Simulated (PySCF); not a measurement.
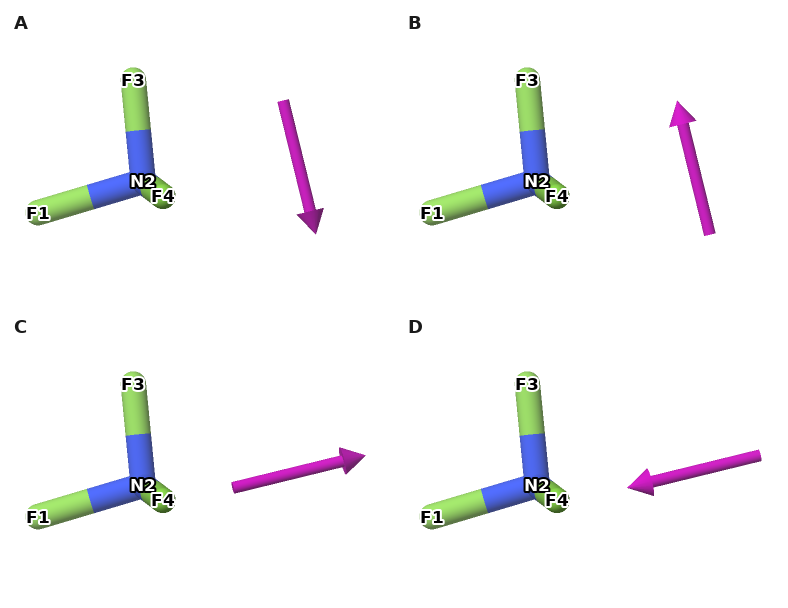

The same molecule four times, each with an arrow. Geometry: a frame of a GFN2-xTB molecular-dynamics simulation, not a minimum. Properties computed with PBE0/pcSseg-1, gas phase (PySCF 2.14.0).

### Which arrow points along the dipole moment, from the negative to the positive end?

C. The dipole moment is 0.59 D; it points from the side of F1 to the side of F3 (the outermost atoms at the two ends).

The PBE0/pcSseg-1 NMR shielding run behind this (4 atoms in its input) took 5 s of wall time on one thread (processor not recorded).
